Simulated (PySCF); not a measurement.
**C2H4AlF (SMILES C=[CH][AlH][F]) at HF/cc-pVTZ**

What is the vertical ionisation energy of C2H4AlF at HF/cc-pVTZ? The job is set up through a Python script.

The calculation is run with PySCF 2.14.0.

**1. The structure to begin with**

The species is C2H4AlF (8 atoms), meant as a singlet with charge 0. As SMILES, `C=[CH][AlH][F]`. Geometry: relaxed at PBE0-D4/def2-TZVP. This is one conformer, not always the lowest.

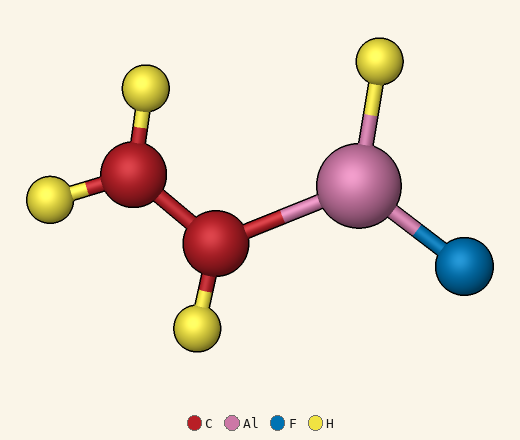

Viewed from a chosen angle; carbon red, aluminium pink, fluorine blue, hydrogen yellow.

**2. The energy at HF/cc-pVTZ**

The input, input.py:

```python
from pyscf import gto, scf

molecule = gto.Mole()
molecule.atom = [
    ('C', (0.611900, 1.238300, -0.082900)),
    ('C', (-0.207300, 0.389100, 0.543300)),
    ('Al', (-0.435800, -1.365900, -0.215900)),
    ('F', (-1.430800, -2.467800, 0.507700)),
    ('H', (1.139800, 0.961500, -0.994300)),
    ('H', (0.802500, 2.249300, 0.272800)),
    ('H', (-0.698800, 0.740100, 1.449200)),
    ('H', (0.310600, -1.801800, -1.535700)),
]
molecule.max_memory = 1860
molecule.spin = 0
molecule.verbose = 4
molecule.basis = 'cc-pvtz'
molecule.build()

mf = scf.RHF(molecule)
mf.conv_tol = 1e-10
mf.kernel()
if not mf.converged:
    mf = mf.newton().run(mf.mo_coeff, mf.mo_occ)

e_tot = mf.e_tot
print('Final energy', e_tot)
```

Command:

```console
OMP_NUM_THREADS=1 python input.py
```

What it wrote:

```text
PySCF version 2.14.0

[... 64 lines left out ...]
converged SCF energy = -419.551195270623
Final energy -419.55119527062345
```

Run time: 11 s. Hardware: 1 thread of Arm Neoverse V2, shared host; peak memory 1.1 GiB.

**3. The doublet cation**

The input, geometry.xyz:

```xyz
8

C      0.611900     1.238300    -0.082900
C     -0.207300     0.389100     0.543300
Al    -0.435800    -1.365900    -0.215900
F     -1.430800    -2.467800     0.507700
H      1.139800     0.961500    -0.994300
H      0.802500     2.249300     0.272800
H     -0.698800     0.740100     1.449200
H      0.310600    -1.801800    -1.535700
```

The input, run.py:

```python
from pyscf import gto, scf

mol = gto.M(
    atom='geometry.xyz',
    basis='cc-pvtz',
    verbose=3,
    charge=1,
    spin=1,
    max_memory=1860,
)

mf = scf.UHF(mol)
mf.conv_tol = 1e-10
mf.kernel()
if not mf.converged:
    mf = mf.newton().run(mf.mo_coeff, mf.mo_occ)

e_tot = mf.e_tot
print('E(%s) = %.9f' % ('HF', e_tot))
```

Command:

```console
OMP_NUM_THREADS=1 python run.py
```

What it wrote:

```text
converged SCF energy = -419.180111302985  <S^2> = 0.93179978  2S+1 = 2.1742123
E(HF) = -419.180111303
```

Wall time 38 s (1 thread of Arm Neoverse V2, shared host); peak memory 1.1 GiB.

**4. What came out**

At HF/cc-pVTZ:

| quantity | value |
| --- | --- |
| singlet C2H4AlF: total energy | -419.55120 Eh |
| singlet C2H4AlF: dipole moment | 2.14 D |
| singlet C2H4AlF: HOMO energy | -10.64 eV |
| singlet C2H4AlF: LUMO energy | 1.61 eV |
| singlet C2H4AlF: HOMO–LUMO gap | 12.25 eV |
| doublet cation: total energy | -419.18011 Eh |
| doublet cation: HOMO energy (highest over α and β) | -17.91 eV |
| doublet cation: LUMO energy (lowest over α and β) | -8.60 eV |
| doublet cation: ⟨S²⟩ | 0.932 |
| vertical ionisation energy (to the doublet cation) | 10.098 eV |

What this shows: The vertical ionisation energy comes to 10.10 eV (974 kJ/mol). The negative HOMO energy of the first species, 10.64 eV, lies 0.54 eV above that difference. ⟨S²⟩ (doublet cation) is 0.93 where a pure doublet has 0.75: the reference is spin-contaminated.
